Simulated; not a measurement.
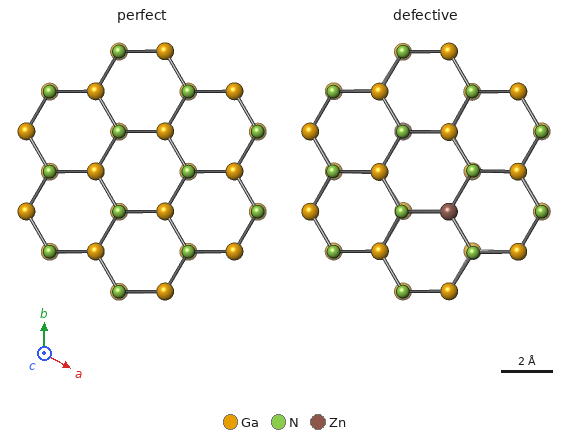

Left: perfect GaN. Right: the same region with a pair of point defects, after relaxing the atoms in a supercell of 96 sites. A ball-and-stick model of the atoms within 6.0 Å of one point, in a slice 5.0 Å thick across the line of sight, seen along the c axis.

These are results of DFT, PBEsol, PAW, plane waves, not measurements. Set-up: plane-wave cutoff 420 eV; k-point mesh 1 × 1 × 1; mesh shifted by (0.25, 0.25, 0.25); no spin polarisation. Fermi-Dirac smearing of 0.01 eV. The axes drawn are those of the host's conventional cell.

Q: What kind of defect was made?

A: Two gallium atoms are replaced by zinc, the two sites 4.5 Å apart.

The charge state of the cell is 0.

Q: How does the lattice respond?

A: One site: in the host the Ga atom has 4 N at 1.94 to 1.95 Å; the Zn atom ends with 4 N at 1.99 to 2.01 Å. The other site: in the host the Ga atom has 4 N at 1.94 to 1.95 Å; the Zn atom ends with 4 N at 1.99 to 2.01 Å. Of the host's atoms, a nitrogen atom moves furthest from its site, by 0.06 Å.

Timing: the PBEsol relaxation behind this (96 atoms in its input) took 9.7 s of wall time on one NVIDIA GB300 GPU, with 8 threads of Arm Neoverse V2. The machine was shared with other jobs. The program was a development build.
